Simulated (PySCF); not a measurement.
# MnH₄O₄: ligand-field states

Aim: compute the ligand-field states of MnH₄O₄.

Computed with PySCF 2.14.0 and routines of our own; the level stands in each step. Atoms count from 0.

## 1. The starting structure

9 atoms, charge 0, states of the metal's open shell are computed; geometry from: model start, shaken.

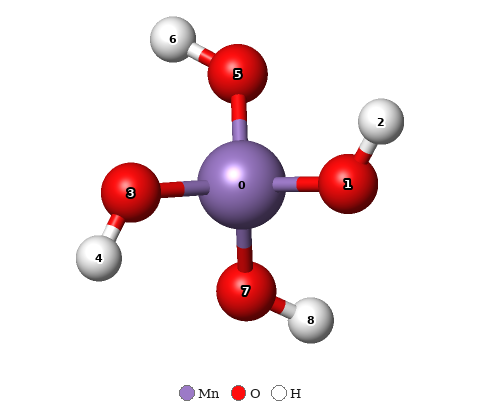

The starting geometry (manganese light purple, oxygen red, hydrogen white); sticks join atoms by distance alone.

## 2. Geometry optimisation at PBE0-D3(BJ)/def2-TZVP

The job: settings as JSON, then the geometry in Å.

```
{"job": {"xc": "PBE0", "basis": "def2-TZVP", "d3": "d3bj", "grid": 1, "maxiter": 45, "kind": "geom"}, "charge": 0, "metal": "Mn", "open_shell": "d3"}
Mn     0.000020     0.004480    -0.004110
O      0.991230     0.997770     0.989720
H      0.751580     1.902150     1.308980
O     -1.013900    -0.997240     1.009940
H     -0.749090    -1.896000     1.315920
O     -0.994160     0.984430    -1.011450
H     -1.910560     0.731330    -1.343990
O      1.001060    -1.023600    -1.000520
H      1.884400    -0.753480    -1.354110
```

Started as:

```sh
OMP_NUM_THREADS=1 python lf_run.py task.json out
```

One launch serves the whole session: the jobs run in the order shown.

Standard output:

```text
step   0  E = -1453.92889625  max force = 0.052404
step   1  E = -1453.94471661  max force = 0.011338
step   2  E = -1453.95392330  max force = 0.017356
step   3  E = -1453.95958601  max force = 0.012390
step   4  E = -1453.96071092  max force = 0.004520
step   5  E = -1453.96163174  max force = 0.006175
step   6  E = -1453.96213558  max force = 0.006654
step   7  E = -1453.96267281  max force = 0.003711
step   8  E = -1453.96294914  max force = 0.002353
step   9  E = -1453.96309288  max force = 0.003313
step  10  E = -1453.96318033  max force = 0.002168
step  11  E = -1453.96324195  max force = 0.000930
step  12  E = -1453.96329045  max force = 0.001682
step  13  E = -1453.96334180  max force = 0.002453
step  14  E = -1453.96338261  max force = 0.001771
step  15  E = -1453.96340804  max force = 0.000423
step  16  E = -1453.96342421  max force = 0.000995
step  17  E = -1453.96344088  max force = 0.001780
step  18  E = -1453.96345762  max force = 0.001922
step  19  E = -1453.96346547  max force = 0.001133
step  20  E = -1453.96348798  max force = 0.000820
step  21  E = -1453.96351924  max force = 0.002100
step  22  E = -1453.96353200  max force = 0.001745
step  23  E = -1453.96354518  max force = 0.000679
step  24  E = -1453.96354905  max force = 0.000070
optimisation converged
```

Run time: 11 min. Hardware: 1 thread of Arm Neoverse V1, shared host; peak memory 0.76 GiB.

Along the way:

```tsv
step	energy from step 0 (eV)	largest force component (eV/Å)
0	0.0000	2.6947
1	-0.4305	0.5830
2	-0.6810	0.8925
3	-0.8351	0.6371
4	-0.8657	0.2324
5	-0.8908	0.3175
6	-0.9045	0.3422
7	-0.9191	0.1908
8	-0.9266	0.1210
9	-0.9305	0.1704
10	-0.9329	0.1115
11	-0.9346	0.0478
12	-0.9359	0.0865
13	-0.9373	0.1261
14	-0.9384	0.0911
15	-0.9391	0.0218
16	-0.9396	0.0512
17	-0.9400	0.0915
18	-0.9405	0.0988
19	-0.9407	0.0583
20	-0.9413	0.0422
21	-0.9421	0.1080
22	-0.9425	0.0897
23	-0.9428	0.0349
24	-0.9430	0.0036
```

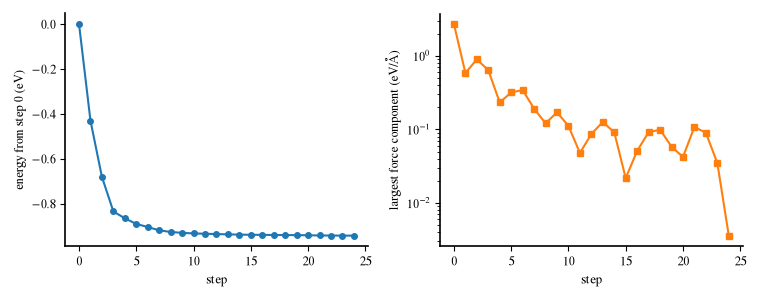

Energy and largest force along the relaxation.

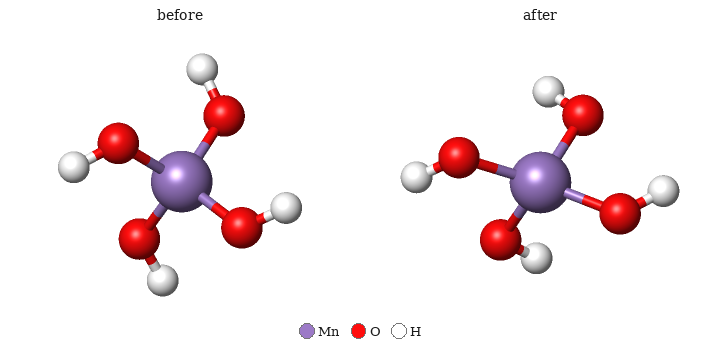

The geometry before (left) and after (right).

Close pairs (by a distance rule), those that changed most:

```tsv
bond	before (Å)	after (Å)	change (Å)
Mn0–O1	1.720	1.763	+0.043
Mn0–O5	1.721	1.765	+0.043
O5–H6	1.007	0.965	-0.042
O1–H2	0.989	0.962	-0.026
O7–H8	0.989	0.965	-0.024
O3–H4	0.986	0.962	-0.023
Mn0–O7	1.747	1.765	+0.018
Mn0–O3	1.749	1.763	+0.014
```

The end geometry stands in the next job.

```tsv
at the end point	value
point group (found at 0.08 Å tolerance)	C2
rotational constants (GHz, main isotopes)	4.410, 3.142, 3.097
dipole moment (D)	2.07
⟨S²⟩	3.816
```

## 3. Ligand-field states: state-averaged CASSCF

The job: settings as JSON, then the geometry in Å.

```
{"job": {"kind": "lf", "basis": {"metal": "x2c-TZVPall", "ligand": "x2c-SVPall"}, "nevpt": true}, "charge": 0, "metal": "Mn", "open_shell": "d3"}
Mn     0.000000     0.000000     0.000000
O      1.000844     1.263398     0.714341
H      0.886088     2.161097     0.387280
O     -1.000844    -1.263398     0.714341
H     -0.886088    -2.161097     0.387280
O     -0.860329     1.123135    -1.054754
H     -1.454587     0.626782    -1.630787
O      0.860329    -1.123135    -1.054754
H      1.454587    -0.626782    -1.630787
```

Method: state-averaged CASSCF of the metal d shell, SC-NEVPT2 on the averaged canonical orbitals, state-interaction spin-orbit coupling.

Standard output:

```text
basis functions 124, electrons 61, active (3e, 5o)
stage 1: DIIS on the effective Fock matrix, level shift 0.30
cycle   1  E = -1454.6548582177  dE = -1.455e+03  max|g| = 2.248e+00
cycle   2  E = -1457.1825880997  dE = -2.528e+00  max|g| = 1.119e+00
cycle   3  E = -1458.7826201341  dE = -1.600e+00  max|g| = 1.619e-01
cycle   4  E = -1458.8024702516  dE = -1.985e-02  max|g| = 1.385e-01
cycle   5  E = -1458.8212480921  dE = -1.878e-02  max|g| = 3.196e-02
cycle   6  E = -1458.8226690717  dE = -1.421e-03  max|g| = 1.057e-02
cycle   7  E = -1458.8229058614  dE = -2.368e-04  max|g| = 1.048e-02
cycle   8  E = -1458.8228469313  dE =  5.893e-05  max|g| = 1.512e-02
cycle   9  E = -1458.8228404869  dE =  6.444e-06  max|g| = 1.357e-02
cycle  10  E = -1458.8228217389  dE =  1.875e-05  max|g| = 1.685e-02
cycle  11  E = -1458.8226762947  dE =  1.454e-04  max|g| = 2.322e-02
cycle  12  E = -1458.8216944187  dE =  9.819e-04  max|g| = 4.261e-02
cycle  13  E = -1458.8165863935  dE =  5.108e-03  max|g| = 8.725e-02
cycle  14  E = -1458.7878500123  dE =  2.874e-02  max|g| = 1.992e-01
cycle  15  E = -1458.6402674428  dE =  1.476e-01  max|g| = 4.300e-01
stage 2: quasi-Newton rotations from the point of smallest gradient
cycle  17  E = -1458.8230361902  dE = -1.303e-04  max|g| = 4.201e-03
cycle  18  E = -1458.8230609641  dE = -2.477e-05  max|g| = 3.789e-03
cycle  19  E = -1458.8230751771  dE = -1.421e-05  max|g| = 9.186e-04
cycle  20  E = -1458.8230771689  dE = -1.992e-06  max|g| = 4.820e-04
cycle  21  E = -1458.8230776785  dE = -5.097e-07  max|g| = 9.621e-05
cycle  22  E = -1458.8230777148  dE = -3.623e-08  max|g| = 2.907e-05
cycle  23  E = -1458.8230777215  dE = -6.749e-09  max|g| = 1.289e-05
cycle  24  E = -1458.8230777221  dE = -5.432e-10  max|g| = 6.681e-06
converged average energy = -1458.8230777221

 mult deg   label        CASSCF/cm-1   NEVPT2/cm-1
   4   1   4B                  0.0           0.0
   2   1   2A              16093.0       12564.3
   2   1   2B              18341.5       13954.9
   2   1   2A              15537.8       14620.8
   2   1   2B              16686.7       15356.2
   4   1   4B              12504.7       17894.8
   4   1   4A              13069.4       18277.9
   2   1   2B              21847.1       19757.5
   4   1   4A              14481.6       19983.5
   2   1   2A              22084.2       20244.2
   4   1   4B              16657.5       21810.8
   4   1   4A              25909.1       29916.1
   2   1   2B              28007.0       31378.1
   2   1   2A              29615.1       32855.8
   2   1   2B              30102.5       32899.7
   2   1   2A              29399.9       33280.7
   2   1   2B              30577.8       33397.9
   2   1   2A              33482.1       34698.5
   2   1   2A              32690.6       35442.1
   4   1   4B              28956.0       35491.9
   2   1   2A              33890.2       35847.0
   2   1   2B              34500.9       36151.8
   2   1   2B              35037.2       37285.6
   2   1   2A              34964.6       38684.8
   4   1   4B              32228.9       39605.9
   2   1   2B              37465.2       40414.0
   2   1   2B              40173.5       43087.7
   2   1   2A              39917.1       43522.3
   4   1   4B              40105.0       44011.2
   4   1   4A              35511.2       44076.7
   2   1   2A              42622.0       45143.9
   2   1   2B              43041.2       46775.1
   2   1   2A              49089.1       50543.5
   2   1   2A              46266.9       51676.0
   2   1   2B              47148.9       51948.5
   2   1   2B              49835.7       52615.4
   2   1   2B              48121.9       53760.3
   2   1   2B              51397.7       55031.8
   2   1   2A              50527.9       55134.8
   2   1   2B              55931.2       55462.5
   2   1   2A              52750.6       55834.0
   2   1   2A              53522.2       56812.8
   2   1   2B              54934.8       57226.9
   2   1   2A              57328.3       58354.9
   2   1   2B              58974.6       61049.1
   2   1   2A              72784.3       69197.8
   2   1   2B              74559.3       71975.9
   2   1   2A              77222.7       73127.7
   2   1   2A              80128.3       78030.6
   2   1   2B              81530.7       80273.9

spin-orbit levels / cm-1
      0.00  x2  4B 1.00
     12.31  x2  4B 1.00
  12515.86  x2  2A 0.97
  13965.99  x2  2B 0.95
  14626.43  x2  2A 0.97
  15348.74  x2  2B 0.99
  17802.23  x2  4B 0.80 4A 0.18
  17895.25  x2  4B 0.95 4A 0.04
  18305.38  x2  4A 0.95 4B 0.04
  18400.66  x2  4A 0.80 4B 0.18
  19635.28  x2  2B 0.80 2A 0.16
  19993.28  x2  4A 0.95
  20025.22  x2  4A 0.95 2A 0.03
  20406.91  x2  2A 0.76 2B 0.17 4A 0.06
  21841.68  x2  4B 0.99
  21873.30  x2  4B 0.98
  29909.38  x2  4A 0.99
  29932.40  x2  4A 1.00
  31377.58  x2  2B 0.99
  32846.65  x2  2A 0.70 2B 0.27
  32917.38  x2  2B 0.66 2A 0.28
  33252.87  x2  2A 0.71 2B 0.23 2B 0.04
  33459.75  x2  2B 0.74 2A 0.24
  34685.76  x2  2A 0.94 4B 0.03
  35383.99  x2  2A 0.55 4B 0.40 2A 0.04
  35497.44  x2  4B 0.79 2A 0.09 2A 0.08
  35577.11  x2  4B 0.59 2A 0.34 2A 0.04
  35933.95  x2  2A 0.81 4B 0.15
  36187.23  x2  2B 0.96
  37313.05  x2  2B 0.99
```

Run time: 8.8 s. Hardware: 1 thread of Arm Neoverse V1, shared host; peak memory 0.35 GiB.

Warnings kept with the result: strongly covalent, metal-shell active space is small for this complex.

Key values:

```tsv
quantity	value
spin-orbit constant ζ	310 cm⁻¹
```

Powder susceptibility:

```tsv
T (K)	χT (cm³ K/mol)	μ(eff)
2	1.255	3.17
5	1.478	3.44
10	1.676	3.66
20	1.780	3.77
30	1.806	3.80
50	1.821	3.82
75	1.827	3.82
100	1.830	3.83
150	1.834	3.83
200	1.837	3.83
250	1.840	3.84
300	1.842	3.84
```

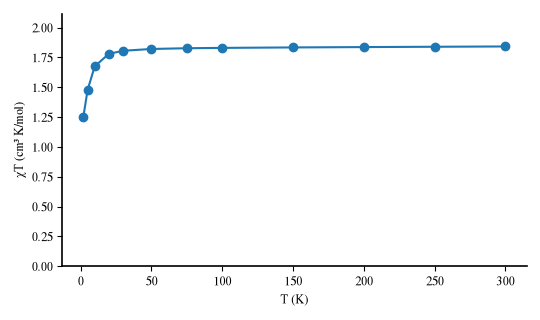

χT against temperature.

The fields below are evaluated on a grid from the run's orbitals.

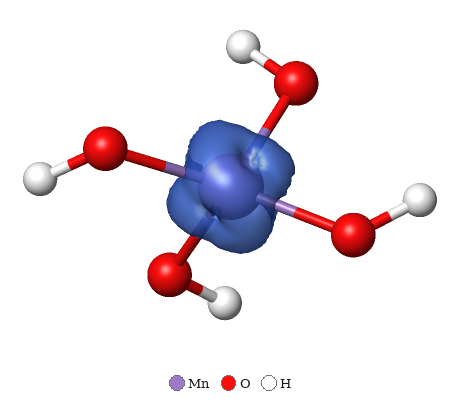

Spin density at ±0.3 e/Å³ (alpha excess blue, beta excess red).

In these pictures sticks join atoms by distance alone, so bonds to metals can be missing or extra.

(Part 1 of 2 ends here.)
